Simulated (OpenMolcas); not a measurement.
Single-point calculation, with input and output: AlClO (charge +1)

AlClO, charge +1, multiplicity 2, computed with CASPT2/STO-3G (OpenMolcas 26.06).

The geometry is that of the parent species in another charge or spin state. The geometry comes from this level: GFN2-xTB.

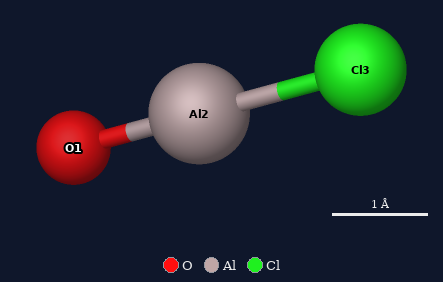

*The input geometry (ball-and-stick view, seen at a tilt; atoms are numbered from 1 in the order of the input). Sticks mark near contacts.*

Bond lengths as drawn: Al–Cl 2.01 Å and Al–O 1.57 Å.

**Input**
```
&GATEWAY
  BASLIB = $CurrDir
  COORD
  3
  angstrom
  O        0.107470       1.694260       0.245960
  Al       0.009340       0.147220       0.021380
  Cl      -0.116820      -1.841490      -0.267330
  BASIS = STO-3G
  GROUP = NoSym

&SEWARD

&RASSCF
  FILEORB = $CurrDir/step2.RasOrb
  SPIN = 2
  NACTEL = 3 0 0
  INACTIVE = 17
  RAS2 = 3
  ORBLISTING = Nothing
  ORBAPPEAR = Compact

&CASPT2
  IMAGINARY = 0.1
  FROZEN = 11
```

Launched with:
```bash
export MOLCAS_MEM=1860
pymolcas step3.input > step3.log
```

**Output**
```
--- Start Module: gateway ---

                                              &GATEWAY

                       available to each process: 1.9 GB of memory, 1 thread

 Basis Set     1 Label: O.STO-3G
 Basis set is read from library:.
 basistype.tbl is not found

 Basis Set     2 Label: AL.STO-3G
 Basis set is read from library:.
 basistype.tbl is not found

 Basis Set     3 Label: CL.STO-3G
 Basis set is read from library:.
 basistype.tbl is not found

++    Symmetry information:
      ---------------------

                    Character Table for C1

                             E
                    a        1  x, y, xy, Rz, z, xz, Ry, yz, Rx, I
--

++    Basis set information:
      ----------------------

      Basis set label: O.STO-3G.........

      Electronic valence basis set:
      ------------------
      Associated Effective Charge   8.000000 au
      Associated Actual Charge      8.000000 au
      Nuclear Model: Point charge

      Shell  nPrim  nBasis  Cartesian Spherical Contaminant
         s       6       2        X
         p       3       1        X

      Basis set label: AL.STO-3G.........

      Electronic valence basis set:
      ------------------
      Associated Effective Charge  13.000000 au
      Associated Actual Charge     13.000000 au
      Nuclear Model: Point charge

      Shell  nPrim  nBasis  Cartesian Spherical Contaminant
         s       9       3        X
         p       6       2        X

      Basis set label: CL.STO-3G.........

      Electronic valence basis set:
      ------------------
      Associated Effective Charge  17.000000 au
      Associated Actual Charge     17.000000 au
      Nuclear Model: Point charge

      Shell  nPrim  nBasis  Cartesian Spherical Contaminant
         s       9       3        X
         p       6       2        X
--

++    Molecular structure info:
      -------------------------

                    ************************************************
                    **** Cartesian Coordinates / bohr, angstrom ****
                    ************************************************

     Center  Label                x              y              z                     x              y              z
        1      O1               0.203089       3.201687       0.464797              0.107470       1.694260       0.245960
        2      AL2              0.017650       0.278205       0.040402              0.009340       0.147220       0.021380
        3      CL3             -0.220758      -3.479912      -0.505180             -0.116820      -1.841490      -0.267330

                    ***************************************
                    *    InterNuclear Distances / bohr    *
                    ***************************************

               1 O1            2 AL2           3 CL3
    1 O1       0.000000
    2 AL2      2.959940        0.000000
    3 CL3      6.764929        3.804989        0.000000

                    *******************************************
                    *    InterNuclear Distances / angstrom    *
                    *******************************************

               1 O1            2 AL2           3 CL3
    1 O1       0.000000
    2 AL2      1.566333        0.000000
    3 CL3      3.579846        2.013514        0.000000
--

            Nuclear Potential Energy            113.32116476 au

--- Stop Module: gateway /rc=_RC_ALL_IS_WELL_ ---

--- Start Module: seward ---

                                              &SEWARD

                       available to each process: 1.9 GB of memory, 1 thread

               SEWARD will generate:
                  Multipole Moment integrals up to order  2
                  Kinetic Energy integrals
                  Nuclear Attraction integrals (point charge)
                  One-Electron Hamiltonian integrals
                  Velocity integrals
                  Orbital angular momentum around ( -0.0513  -0.8079  -0.1173 )
                  Velocity quadrupole around ( -0.0513  -0.8079  -0.1173 )
                  Two-Electron Repulsion integrals

                   Integrals are discarded if absolute value <: 1.00E-14
                   Integral cutoff threshold is set to       <: 1.00E-16

            Nuclear Potential Energy            113.32116476 au

      Basis set specifications :
      Symmetry species         a
      Basis functions           23

--- Stop Module: seward /rc=_RC_ALL_IS_WELL_ ---

--- Start Module: rasscf ---

                                              &RASSCF

                       available to each process: 1.9 GB of memory, 1 thread

      Header of the ONEINT file:
      --------------------------

      OrdInt status: non-squared

      Cartesian coordinates in angstrom:
      -----------------------------------------------------
      No.  Label        X            Y            Z
      -----------------------------------------------------
       1   O1         0.10747000   1.69426000   0.24596000
       2   AL2        0.00934000   0.14722000   0.02138000
       3   CL3       -0.11682000  -1.84149000  -0.26733000
      -----------------------------------------------------
      Nuclear repulsion energy =  113.32116476

++    Wave function specifications:
      -----------------------------

      Number of closed shell electrons          34
      Number of electrons in active shells       3
      Max number of holes in RAS1 space          0
      Max nr of electrons in RAS3 space          0
      Number of inactive orbitals               17
      Number of active orbitals                  3
      Number of secondary orbitals               3
      Spin quantum number                      0.5
      State symmetry                             1
--

++    Orbital specifications:
      -----------------------

      Symmetry species                           1
                                                 a
      Frozen orbitals                            0
      Inactive orbitals                         17
      Active orbitals                            3
      RAS1 orbitals                              0
      RAS2 orbitals                              3
      RAS3 orbitals                              0
      Secondary orbitals                         3
      Deleted orbitals                           0
      Number of basis functions                 23
--

++    CI expansion specifications:
      ----------------------------

      Number of CSFs                             8
      Number of determinants                     9
      Number of root(s) required                 1
      Root chosen for geometry opt.              1
      CI root used                               1

      highest root included in the CI            1
      max. size of the explicit Hamiltonian      8
--

++    Optimization specifications:
      ----------------------------

      RASSCF algorithm: Conventional
      Maximum number of macro iterations       200
      Maximum number of SX iterations          100
      Threshold for RASSCF energy            1.000E-08
      Threshold for max MO rotation          1.000E-01
      Threshold for max BLB element          1.000E-04
      Level shift parameter                  5.000E-01
      Make Quasi-Newton update
--

      The MO-coefficients are taken from the file:
      step2.RasOrb
      Title: RASSCF average (pseudo-natural) orbitals

      Total molecular charge    1.00

      ************************************************************************************************************************
      *                                            Wave function control section                                             *
      ************************************************************************************************************************

                                         RASSCF iterations: Energy and convergence statistics
                                         ----------------------------------------------------

          iter iter root      energy       change     param      element    value   shift minimum  type update hh:mm:ss
 Nr of preliminary CI iterations:   1
        1   1    4    1  -767.29830056    0.00E+00  -9.60E-06   15  20 1  5.10E-06   0.25   0.00    SX    NO    0:00:00
        2   1    3    1  -767.29830056   -7.91E-11   4.07E-06   15  20 1  2.81E-06   0.25   0.00    SX    NO    0:00:00
        3   1    3    1  -767.29830056   -2.07E-11  -3.41E-06   15  20 1  1.66E-06   0.25   0.00    SX    NO    0:00:00
        4   1    3    1  -767.29830056   -8.75E-12  -2.51E-06   15  20 1  1.01E-06   0.25   0.00    SX    NO    0:00:00
      Convergence after  4 iterations
        5   1    3    1  -767.29830056   -2.84E-12  -2.51E-06   15  20 1  6.31E-07   0.25   0.00    SX    NO    0:00:00

      ************************************************************************************************************************
                                                      Wave function printout:
                       occupation of active orbitals, and spin coupling of open shells (u,d: Spin up or down)
      ************************************************************************************************************************

      Note: transformation to natural orbitals
      has been made, which may change the order of the CSFs.

      printout of CI-coefficients larger than  0.05 for root  1
      energy=    -767.298301
      conf/sym  111     Coeff  Weight
             1  2u0   0.99483 0.98968
             8  0u2   0.10137 0.01028

      Natural orbitals and occupation numbers for root  1
      sym 1:   1.979404   1.000000   0.020596

      ************************************************************************************************************************
      *                                                    Final results                                                     *
      ************************************************************************************************************************

++    Final optimization conditions:
      ------------------------------

      Average CI energy                            -767.29830056
      RASSCF energy for state  1                   -767.29830056
      Super-CI energy                                -0.00000000
      RASSCF energy change                           -0.00000000
      Max change in MO coefficients              -2.768E-06
      Max non-diagonal density matrix element    -2.512E-06
      Maximum BLB matrix element                  6.314E-07
      (orbital pair  15,  20 in symmetry   1)
      Norm of electronic gradient            1.039E-06
--

      Final state energy(ies):
      ------------------------

::    RASSCF root number  1 Total energy:   -767.29830056
      Von Neumann Entropy (Root   1) =  0.58276

      Mulliken population analysis for root number:  1
      -----------------------------------------------

++    Molecular charges:
      ------------------

      Mulliken charges per centre
      ---------------------------

                O1      AL2     CL3
      Total    8.2211 11.5751 17.2038

      N-E     -0.2211  1.4249 -0.2038

      Total electronic charge=   37.000000

      Total            charge=    1.000000
--

      Expectation values of various properties for root number:  1
      -----------------------------------------------------------

++    Molecular properties:
      ---------------------

      Charge (e):
                      =    1.0000
      Dipole Moment (debye):
      Origin of the operator (angstrom)=   -0.0271   -0.4275   -0.0621
                   X=  2.0533E-01               Y=  3.2362E+00               Z=  4.6985E-01           Total=  3.2766E+00
      Center of Charge (angstrom)
                     X=    0.01562544               Y=    0.24624341               Z=    0.03575985
      Quadrupole Moment (debye*angstrom):
      Origin of the operator (angstrom)=   -0.0271   -0.4275   -0.0621
                  XX= -2.1441E+01              XY= -3.8595E-01              XZ=  7.3330E-02              YY= -2.7190E+01
                  YZ= -9.8572E-01              ZZ= -2.0600E+01
      In traceless form (debye*angstrom)
                  XX=  2.4539E+00              XY= -5.7893E-01              XZ=  1.0999E-01              YY= -6.1699E+00
                  YZ= -1.4786E+00              ZZ=  3.7161E+00
--

      Mulliken spin population analysis for root number:  1
      ---------------------------------------------------

++    Molecular charges:
      ------------------

      Mulliken spin population per centre
      ---------------------------

                O1      AL2     CL3
      Total    0.9515  0.0508 -0.0023

      Total electronic spin=    1.000000
--

      Average orbitals are written to the RASORB file
      Natural orbitals for root   1 are written to the RASORB.1 file
      Spin density orbitals for root   1 are written to the SPDORB.1 file

--- Stop Module: rasscf /rc=_RC_ALL_IS_WELL_ ---

--- Start Module: caspt2 ---

                                              &CASPT2

                       available to each process: 1.9 GB of memory, 1 thread

 ###############################################################################
 ###    WARNING: User changed nr of frozen orbitals.                         ###
 ###############################################################################

++    Wave function specifications:
      -----------------------------

      Number of closed shell electrons          12
      Number of electrons in active shells       3
      Max number of holes in RAS1 space          0
      Max number of electrons in RAS3 space      0
      Number of inactive orbitals                6
      Number of active orbitals                  3
      Number of secondary orbitals               3
      Spin quantum number                      0.5
      State symmetry                             1
      Number of CSFs                             8
      Number of CASSCF root(s) available         1
      CASPT2 state passed to geometry opt.       1
      A file JOBMIX will be created
      This is a CASSCF or RASSCF reference function
--

++    Orbital specifications:
      -----------------------

      Symmetry species                           1
                                                 a
      Frozen orbitals                           11
      Inactive orbitals                          6
      Active orbitals                            3
      Secondary orbitals                         3
      Deleted orbitals                           0
      Number of basis functions                 23
--

++    CASPT2 specifications:
      ----------------------

      Type of calculation                        SS-CASPT2
      Fock operator                              state-specific
      IPEA shift                                 0.25
      Real shift                                 0.00
      Imaginary shift                            0.10
      The input orbitals will be transformed to quasi-canonical
--

--------------------------------------------------------------------------------
 Estimated memory requirements:
  POLY3 :                   250248
  RHS:                      251107
  SIGMA :                   251296
  PRPCTL:                        0
 Available workspace:    232490972

++ CASPT2 computation for group   1

********************************************************************************
 Multi-State initialization phase begins for group   1
--------------------------------------------------------------------------------
********************************************************************************
 Compute H0 matrices for state    1
--------------------------------------------------------------------------------
--------------------------------------------------------------------------------
 H0 matrices have been computed.

********************************************************************************
  CASPT2 EQUATION SOLUTION
--------------------------------------------------------------------------------

  Total nr of CASPT2 parameters:
   Before reduction:        1440
   After  reduction:        1161

 Variance of |WF0>:       0.0756486452

 The contributions to the second order correlation energy in atomic units.
-----------------------------------------------------------------------------------------------------------------------------
  IT.      VJTU        VJTI        ATVX        AIVX        VJAI        BVAT        BJAT        BJAI        TOTAL       RNORM
-----------------------------------------------------------------------------------------------------------------------------
   1    -0.000273   -0.001274   -0.000047   -0.007911   -0.007185   -0.000509   -0.006032   -0.018252   -0.041483    0.006683
   2    -0.000279   -0.001334   -0.000048   -0.008080   -0.007251   -0.000525   -0.006110   -0.018422   -0.042048    0.000781
   3    -0.000279   -0.001334   -0.000048   -0.008075   -0.007243   -0.000525   -0.006109   -0.018409   -0.042023    0.000130
   4    -0.000279   -0.001334   -0.000048   -0.008074   -0.007243   -0.000525   -0.006108   -0.018406   -0.042017    0.000018
   5    -0.000279   -0.001334   -0.000048   -0.008074   -0.007243   -0.000525   -0.006108   -0.018406   -0.042017    0.000003
-----------------------------------------------------------------------------------------------------------------------------

  FINAL CASPT2 RESULT:

      Reference energy:        -767.2983005579
      E2 (Non-variational):      -0.0420173564
      Shift correction:          -0.0001525510
      E2 (Variational):          -0.0421699074
      Total energy:            -767.3404704653
      Residual norm:              0.0000003070
      Reference weight:           0.97501

      Contributions to the CASPT2 correlation energy
      Active & Virtual Only:         -0.0005730316
      One Inactive Excited:          -0.0144610922
      Two Inactive Excited:          -0.0269832326

++ Denominators, etc.
--------------------------------------------------------------------------------------------------------------
 Report on small energy denominators, large coefficients, and large energy contributions.
CASE  SYMM ACTIVE-MIX  NON-ACTIVE INDICES          DENOMINATOR     RHS VALUE       COEFFICIENT     CONTRIBUTION
AIVX     1  Mu1.0008  In1.017 Se1.021               1.56147345      0.05086209     -0.03350047     -0.00170390
AIVX     1  Mu1.0004  In1.014 Se1.022               1.26042830     -0.02580590      0.02585871     -0.00066731
AIVX     1  Mu1.0008  In1.016 Se1.022               1.57364492      0.06114380     -0.03907508     -0.00238920
VJAIP    1  Mu1.0002  Se1.023 In1.014 In1.014       1.92535849     -0.05438052      0.03837910     -0.00208708
VJAIP    1  Mu1.0002  Se1.021 In1.015 In1.014       1.47644357      0.03895964     -0.03086962     -0.00120267
VJAIM    1  Mu1.0002  Se1.021 In1.015 In1.014       1.47644357      0.04053447     -0.03342292     -0.00135478
BJATM    1  Mu1.0001  In1.015 Se1.022 Se1.021       1.28562047      0.03961015     -0.03100579     -0.00122814
BJATM    1  Mu1.0001  In1.014 Se1.023 Se1.022       1.73453539      0.04568488     -0.02978577     -0.00136076
BJAIP    1  Se1.023 In1.014 Se1.023 In1.014         2.35658877      0.08215366     -0.03990044     -0.00327797
BJAIP    1  Se1.021 In1.014 Se1.023 In1.015         1.90767385     -0.05890771      0.03433435     -0.00202256
BJAIP    1  Se1.021 In1.015 Se1.021 In1.015         1.45875893      0.05589056     -0.03813457     -0.00213136
BJAIM    1  Se1.021 In1.014 Se1.022 In1.015         1.90767385      0.07500854     -0.04321229     -0.00324129
--

   (Skipping property calculation,
    use PROP keyword to activate)
--

  Total CASPT2 energies:
::    CASPT2 Root  1     Total energy:   -767.34047047

  A NEW JOBIPH FILE NAMED 'JOBMIX' IS PREPARED.
********************************************************************************
--- Stop Module: caspt2 /rc=_RC_ALL_IS_WELL_ ---

.##################.
.# Happy landing! #.
.##################.

    Timing: Wall=1.08 User=0.76 System=0.28
```

**Summary**

| quantity | value |
| --- | --- |
| outcome | converged |
| total energy | −767.340470 hartree |
| CASSCF energy | −767.298301 hartree |
| basis functions | 23 |
| hardware | 1 thread of Intel Xeon (Granite Rapids), 64 GiB of memory available, shared host |
| wall time | 1.2 s |
| peak memory | 0.37 GiB |
